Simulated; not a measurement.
# Zr2CO2/Zr2CO2 (MXene multilayer): a band-gap study from PBE to G0W0 at the band limit, part 2 of 2

The study climbs from cheap functionals to G0W0 on Zr2CO2/Zr2CO2 (MXene multilayer) and then asks what each convergence step is worth.

Density functionals, hybrids, G0W0, plane waves, PAW. Known limits of the many-body steps: not at the basis limit; coarse mesh for a sheet; no spin-orbit coupling.

So far. Step 3 (PBE bands): The gap is indirect, with the least direct gap 0.91 eV higher. Step 4 (PBE+SOC): The gap stands −0.02 eV against PBE.

## 5. HSE06

HSE06 mixes in a quarter of exact exchange at short range. Exchange couples all pairs of k points, which makes a full band path dear, so levels are read on the mesh and at chosen points.

This step: DFT, HSE06, plane waves, PAW; PAW set soft_1.

File input.yaml:

```yaml
crystal:
  lattice:
    - [3.335242281, 0.0, 0.0]
    - [-1.6676211405, 2.8884045431, 0.0]
    - [0.0, 0.0, 44.6]
  atoms:
    - { symbol: C, position: [0.0, 0.0, 0.4314484477] }
    - { symbol: Zr, position: [0.3333333333, 0.6666666667, 0.4625940756] }
    - { symbol: Zr, position: [0.6666666667, 0.3333333333, 0.4003427258] }
    - { symbol: O, position: [0.6666666667, 0.3333333333, 0.4815601139] }
    - { symbol: O, position: [0.3333333333, 0.6666666667, 0.3801223621] }
    - { symbol: C, position: [0.0, 0.0, 0.5685515523] }
    - { symbol: Zr, position: [0.3333333333, 0.6666666667, 0.5996572742] }
    - { symbol: Zr, position: [0.6666666667, 0.3333333333, 0.5374059244] }
    - { symbol: O, position: [0.6666666667, 0.3333333333, 0.6198776379] }
    - { symbol: O, position: [0.3333333333, 0.6666666667, 0.5184398861] }
  periodic: [true, true, false]
kpoints:
  mp_grid: { grid: [6, 6, 1] }
  band_path:
    path: [[0.0, 0.0, 0.0], [0.5, 0.0, 0.0], [0.3333333333, 0.3333333333, 0.0]]
    npoints: 1
hamiltonian:
  xc: hse06
  pseudopotentials: { kind: paw, paw: { folder: soft_1 } }
scf:
  occupations: { method: fixed }
  n_extra_bands: 7
output:
  eigenvalues: true
```

Started as:

```bash
> dft run input.yaml --threads 4 --pin off --max-ram 17510MiB --backend cpu --events-out ev --progress --plain --runs-dir out
```

Numbers of over 12 decimals in the logs are rounded to 6 here.

What it wrote:

```text
[...]
davidson cushion auto → on  (no smearing: the cushion is to keep the highest requested band from converging to the state above it; pin scf.eigensolver.cushion to override)
Crystal: 10 atoms, lattice volume = 429.655 Å³
Basis set: ecut = 420 eV, 8513 PW (Γ)
Bands: 47, of which v1, the nominal top of the filled ones, is band 40 counted from 1 (39 counted from 0)
Symmetry: 12 space group operations
[...]
k-points: 7 of 36
[...]
k-point 0: bands = [... 36 lower, -5.8430, -5.8430, -5.8159, -5.8159, -3.2188, -3.2188, -3.0486, -3.0486, ... 3 higher]
  k-point 1: bands = [... 36 lower, -6.8995, -6.7836, -6.6233, -6.4632, -3.4988, -3.3407, -2.3250, -2.2340, ... 3 higher]
  k-point 2: bands = [... 36 lower, -7.4273, -7.1121, -7.1093, -7.0286, -4.0274, -3.5937, -1.4819, -1.4030, ... 3 higher]
  k-point 6: bands = [... 36 lower, -8.3551, -8.3241, -8.2835, -8.2835, -2.9462, -2.7842, -1.8162, -1.8162, ... 3 higher]
  the weakly bound empty levels are not read free of the cell's end (exact_exchange)
[key lines of the parts left out:]
Free energy (F): -19528.518229 eV
Fermi energy:    -5.815912 eV
```

The job ended after 2.7 min (4 threads of Arm Neoverse V1, shared host; peak memory 7.4 GiB).

This step gave:

```
gap                             : 1.523 eV
valence top at                  : Γ
conduction bottom at            : M
least direct gap                : 2.597 eV
ionisation potential (top face) : 5.816 eV
electron affinity (top face)    : 4.293 eV
```

The gap stands +0.73 eV against PBE.

## 6. G0W0, 6×6×1 mesh, 144 empty bands, screening to 28 eV, PAW set soft_1 files

Now the one-shot GW correction: screening in the RPA, then the self-energy of the levels asked for. This step takes PAW set soft_1 files.

This step: G0W0 on PBE, plane waves, PAW; PAW set soft_1.

Changes to input.yaml since step 5:

```diff
@@ -19,7 +19,4 @@
   mp_grid: { grid: [6, 6, 1] }
-  band_path:
-    path: [[0.0, 0.0, 0.0], [0.5, 0.0, 0.0], [0.3333333333, 0.3333333333, 0.0]]
-    npoints: 1
 hamiltonian:
-  xc: hse06
+  xc: pbe
   pseudopotentials: { kind: paw, paw: { folder: soft_1 } }
@@ -27,4 +24,7 @@
   occupations: { method: fixed }
-  n_extra_bands: 7
-output:
-  eigenvalues: true
+gw:
+  n_empty_bands: 144
+  ecut_chi: 28
+  qp_bands: [v3, c3]
+  qp_kpoints: band_edges
+  screening: { model: contour_deformation }
```

What it wrote:

```text
[...]
Crystal: 10 atoms, lattice volume = 429.655 Å³
Basis set: ecut = 420 eV, 8513 PW (Γ)
Bands: 50, of which v1, the nominal top of the filled ones, is band 40 counted from 1 (39 counted from 0)
Symmetry: 12 space group operations
[...]
k-points: 7 of 36
[...]
1    39     -6.0508   -20.0913     3.0500   -17.2495  0.7424    -5.8439    -5.8427  root
[...]
6    40     -7.4137   -20.2070     3.4654   -16.8781  0.7165    -7.2778    -7.2772  root
     6    41     -3.3508   -11.2946    -4.3644   -16.8931  0.7545    -2.0448    -2.1168  root
     6    42     -3.2128   -11.2520    -4.5059   -17.0254  0.7503    -1.8632    -1.9454  root
     6    43     -2.3284   -10.2843    -4.8455   -16.4177  0.7353    -0.9464    -1.0405  root
[key lines of the parts left out:]
SCF converged after 15 iterations
Free energy (F): -19519.390008 eV
Fermi energy:    -5.287793 eV
```

Elapsed: 73 s, on 4 threads; peak memory 1.3 GiB.

This step gave:

| Quantity | Value |
| --- | --- |
| bands summed | 184 |
| plane waves in the screening matrix | 177 |
| G0W0 gap on the mesh | 1.329 eV |
| k of the valence top | 0, 0, 0 |
| k of the conduction bottom | 0, -0.5, 0 |
| starting gap on the mesh | 0.7943 eV |
| least direct G0W0 gap on the computed points | 2.516 eV |

The gap on the mesh goes from 0.79 eV to 1.33 eV, a correction of +0.53 eV. Between the two edge states, bare exchange in place of the xc potential would open the gap by 6.11 eV, and correlation takes back 5.58 eV.

## 7. G0W0, 6×6×1 mesh, 344 empty bands, screening to 50 eV, PAW set soft_1 files

Bands and screening cutoff are moved together, since each hides the error of the other.

Changes to input.yaml since step 6:

```diff
@@ -24,5 +24,6 @@
   occupations: { method: fixed }
+  convergence: { dr2_threshold: 1.0e-10 }
 gw:
-  n_empty_bands: 144
-  ecut_chi: 28
+  n_empty_bands: 344
+  ecut_chi: 50.0
   qp_bands: [v3, c3]
```

What it wrote:

```text
[...]
Crystal: 10 atoms, lattice volume = 429.655 Å³
Basis set: ecut = 420 eV, 8513 PW (Γ)
Bands: 50, of which v1, the nominal top of the filled ones, is band 40 counted from 1 (39 counted from 0)
Symmetry: 12 space group operations
[...]
k-points: 7 of 36
[...]
SCF iter   1: F=—  HF=-19532.323728 eV  |F-HF|=—  |Δ(HF+E_count)|=         —  Δρ=9.54e-2  dr2=4.97e1  ethr=3.10e-3  ⟨swp⟩=7.6  Hψ=1916  notcnv=0  defer=54
[...]
SCF iter  18: F=-19519.390008 eV  HF=-19519.390008 eV  |F-HF|=2.98e-10  |Δ(HF+E_count)|=  6.55e-11  Δρ=7.25e-8  dr2=3.07e-11  ethr=1.00e-12  ⟨swp⟩=20.1  Hψ=1889  notcnv=0
SCF 1 converged in 18 iterations: F = -19519.390008 eV  dr2 = 3.07e-11
[...]
G₀W₀ screening: q 1/7
[... further progress lines ...]
SCF converged after 18 iterations
Free energy (F): -19519.390008 eV
[...]
Internal energy: -19519.390008 eV  (E = F + TS)
E sigma→0 (E₀):  -19519.390008 eV
Fermi energy:    -5.287839 eV
[...]
--- Band table (eV; the first three rows and the last of 7) ---
  k-point 0: bands = [... 36 lower, -5.3168, -5.3168, -5.2878, -5.2878, -3.5868, -3.5868, -3.4211, -3.4211, ... 6 higher]
  k-point 1: bands = [... 36 lower, -6.1828, -6.0717, -6.0509, -5.9096, -3.8146, -3.6475, -2.7703, -2.6392, ... 6 higher]
  k-point 2: bands = [... 36 lower, -6.6700, -6.4658, -6.3820, -6.3582, -4.2617, -3.8359, -2.0231, -1.9514, ... 6 higher]
  k-point 6: bands = [... 36 lower, -7.5218, -7.4878, -7.4137, -7.4137, -3.3508, -3.2128, -2.3284, -2.3284, ... 6 higher]
[...]
0    38     -5.3168   -18.4231     1.9908   -16.6549  0.7389    -5.0953    -5.0942  root
     0    39     -5.2878   -18.5219     2.0107   -16.7374  0.7391    -5.0627    -5.0616  root
     0    40     -5.2878   -18.5219     2.0107   -16.7374  0.7391    -5.0627    -5.0616  root
     0    41     -3.5868   -10.9749    -4.6105   -16.5348  0.7510    -2.6029    -2.6374  root
     0    42     -3.5868   -10.9749    -4.6105   -16.5348  0.7510    -2.6029    -2.6374  root
     0    43     -3.4211   -11.1612    -4.6338   -16.7692  0.7474    -2.4085    -2.4470  root
     1    38     -6.0717   -17.6032     1.7928   -15.9653  0.7346    -5.9176    -5.9168  root
     1    39     -6.0509   -20.0913     2.9135   -17.2495  0.7308    -5.9793    -5.9791  root
     1    40     -5.9096   -17.8926     1.8397   -16.2294  0.7367    -5.7339    -5.7331  root
     1    41     -3.8146   -11.0849    -4.2842   -16.2482  0.7512    -2.9079    -2.9355  root
     1    42     -3.6475   -11.4408    -4.1619   -16.4876  0.7487    -2.7333    -2.7625  root
     1    43     -2.7703   -11.3039    -4.8240   -17.1256  0.7378    -1.7281    -1.7726  root
     2    38     -6.4658   -17.9590     2.1584   -15.9000  0.7298    -6.3666    -6.3663  root
     2    39     -6.3820   -18.1075     2.1769   -16.0376  0.7310    -6.2753    -6.2750  root
     2    40     -6.3582   -19.6871     2.7955   -16.9700  0.7295    -6.2800    -6.2798  root
     2    41     -4.2617   -11.7830    -3.7378   -16.3454  0.7528    -3.4152    -3.4372  root
     2    42     -3.8359   -12.4645    -3.6433   -16.9800  0.7448    -2.9352    -2.9637  root
     2    43     -2.0231   -10.9388    -5.2155   -17.1591  0.7220    -0.9809    -1.0182  root
     3    38     -6.4905   -19.9418     2.9312   -17.0853  0.7270    -6.4158    -6.4156  root
     3    39     -6.3806   -18.7167     2.4340   -16.3711  0.7303    -6.2925    -6.2922  root
     3    40     -6.3731   -18.4852     2.3737   -16.2030  0.7302    -6.2818    -6.2816  root
     3    41     -4.4935   -11.9557    -3.5415   -16.2854  0.7538    -3.6847    -3.7053  root
     3    42     -3.9197   -12.6514    -3.5362   -17.0511  0.7434    -3.0279    -3.0561  root
     3    43     -2.0722   -10.9579    -5.2395   -17.2021  0.7185    -1.0337    -1.0675  root
     6    38     -7.4878   -17.9682     2.7323   -15.2374  0.7119    -7.4863    -7.4863  root
     6    39     -7.4137   -20.2070     3.3228   -16.8781  0.7053    -7.4198    -7.4198  root
     6    40     -7.4137   -20.2070     3.3228   -16.8781  0.7053    -7.4198    -7.4198  root
     6    41     -3.3508   -11.2946    -4.6173   -16.8931  0.7469    -2.3299    -2.3696  root
     6    42     -3.2128   -11.2520    -4.7730   -17.0254  0.7429    -2.1684    -2.2125  root
     6    43     -2.3284   -10.2843    -5.1616   -16.4177  0.7286    -1.3108    -1.3566  root
```

Elapsed: 3.1 min, on 4 threads; peak memory 2.6 GiB.

This step gave:

```yaml
bands_summed: 384
plane_waves_in_the_screening_matrix: 297
q_points_in_the_mesh: 36
g0w0_gap_on_the_mesh: 1.356 eV
k_of_the_valence_top: 0, 0, 0
k_of_the_conduction_bottom: 0, -0.5, 0
starting_gap_on_the_mesh: 0.7943 eV
z_at_the_valence_top: 0.7391
z_at_the_conduction_bottom: 0.7538
least_direct_g0w0_gap_on_the_computed_points: 2.424 eV
```

Against the run with 6×6×1 mesh, 144 empty bands, screening to 28 eV, PAW set soft_1 files, the gap moves by +0.03 eV.

Limits: finite bands, cutoff and mesh; coarse mesh for a sheet; no spin-orbit coupling. v1 is the top filled band, c1 the lowest empty one. Levels before and after the correction, in eV, zero at the valence-band top of each column:

```csv
,conduction bottom,valence top
Kohn-Sham,0.79,0.00
G0W0,1.36,0.00
```

```csv
,level,occupation,energy (eV)
Kohn-Sham,Γ v3,2,-0.029
Kohn-Sham,Γ v2-v1,2,0.000
Kohn-Sham,Γ c1-c2,0,1.701
Kohn-Sham,Γ c3,0,1.867
Kohn-Sham,(0 -0.5 0) v3,2,-1.203
Kohn-Sham,(0 -0.5 0) v2,2,-1.093
Kohn-Sham,(0 -0.5 0) v1,2,-1.085
Kohn-Sham,(0 -0.5 0) c1,0,0.794
Kohn-Sham,(0 -0.5 0) c2,0,1.368
Kohn-Sham,(0 -0.5 0) c3,0,3.216
G0W0,Γ v3,2,-0.033
G0W0,Γ v2-v1,2,0.000
G0W0,Γ c1-c2,0,2.424
G0W0,Γ c3,0,2.615
G0W0,(0 -0.5 0) v3,2,-1.354
G0W0,(0 -0.5 0) v2,2,-1.231
G0W0,(0 -0.5 0) v1,2,-1.220
G0W0,(0 -0.5 0) c1,0,1.356
G0W0,(0 -0.5 0) c2,0,2.005
G0W0,(0 -0.5 0) c3,0,3.994
```

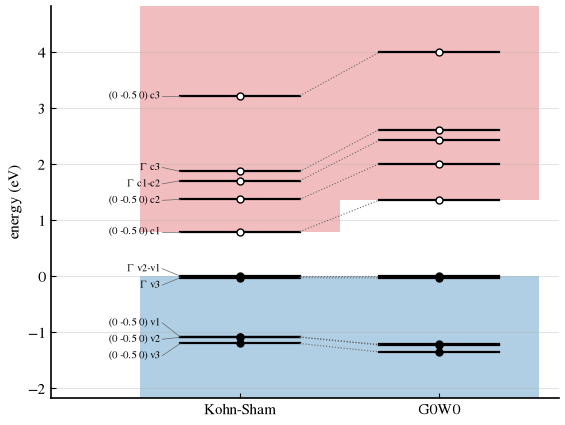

Levels before and after the correction. Shaded: valence and conduction bands. Filled marks are occupied levels, open marks empty ones.

The parts of the quasiparticle energy at the two band edges (eV; QP = start + Σx + Σc − Vxc):

```csv
run,edge,start,Σx,Σc,Vxc,Z,QP
184 bands,valence top,-5.29,-18.52,2.25,-16.74,0.75,-4.82
184 bands,conduction bottom,-4.49,-11.96,-3.33,-16.29,0.76,-3.50
384 bands,valence top,-5.29,-18.52,2.01,-16.74,0.74,-5.06
384 bands,conduction bottom,-4.49,-11.96,-3.54,-16.29,0.75,-3.71
```

## 8. The ladder

Times are wall times on 4 threads of Arm Neoverse V1, shared host, good to a factor of about two. G0W0 rows are gaps on the mesh, lowered by the amount that the mesh misses the start's edges, a rough step that assumes the same correction there.

```csv
level,gap (eV),least direct gap (eV),time
PBE,0.79,1.70,9.5 s
PBE+SOC,0.78,1.68,44 s
HSE06,1.52,2.60,2.7 min
G0W0@PBE (144 empty bands),1.33,-,73 s
G0W0@PBE (344 empty bands),1.36,-,3.1 min
```

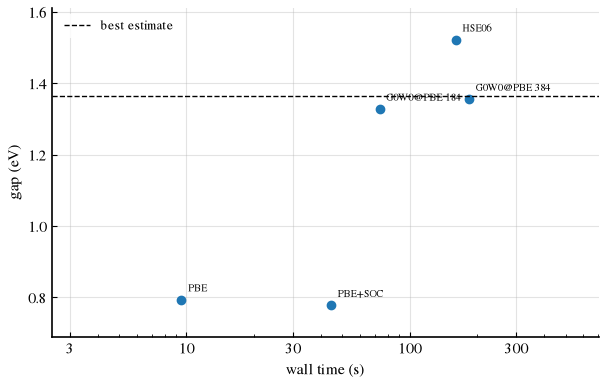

Result against wall time.

## 9. Adding up the best estimate

```csv
term,eV,running total (eV)
"G0W0 on the mesh, top rung",1.356,1.356
"to the limit, by a line in one over the bands through the two top rungs",+0.025,1.382
"spin-orbit change, from PBE",−0.016,1.366
```

## 10. Results

| Quantity | Value |
| --- | --- |
| PBE gap | 0.79 eV, indirect |
| HSE06 | 1.52 eV |
| G0W0, top rung on the mesh | 1.36 eV |
| best estimate, G0W0@PBE with spin-orbit change | 1.37 eV |
| GW settings of the top rung | 6×6×1 mesh, 344 empty bands, screening to 50 eV, PAW set soft_1 files |
| known limits | one-shot GW, static lattice; one k mesh, untested; coarse mesh for a sheet |

The best estimate for G0W0@PBE is 1.37 eV, indirect by PBE+SOC, against 0.78 eV at the start (both with spin-orbit coupling). The limit rests on the two highest rungs, unchecked by another pair. Among the functionals HSE06 comes nearest: +0.14 eV from the estimate without its spin-orbit term (1.38 eV). All runs took 9.4 min, 46 % of it in G0W0. Here neighbouring layers have come within bonding distance, so this is no stack of separate sheets. The mesh in the plane is coarse for a sheet; gap and any exciton binding can still move on denser ones.

[Paths, hosts, dates, memory and timing lines, banners, echoed tables and standing remarks are left out of the program output.]

[Logs are printed without paths, hosts, clocks, repeated set-up lines and the standing remarks that a program may print on its own settings, such as how far it seeks lower states.]

[Runs of the session that timed out or met a known fault of the program may be left out.]

[Cells called generated may have been cut or substituted from an entry of the Crystallography Open Database or the Materials Project.]

[Hosts, paths, dates, database ids (printed as entryN), source tags and the programs' standing remarks are cut or masked in the printed files.]
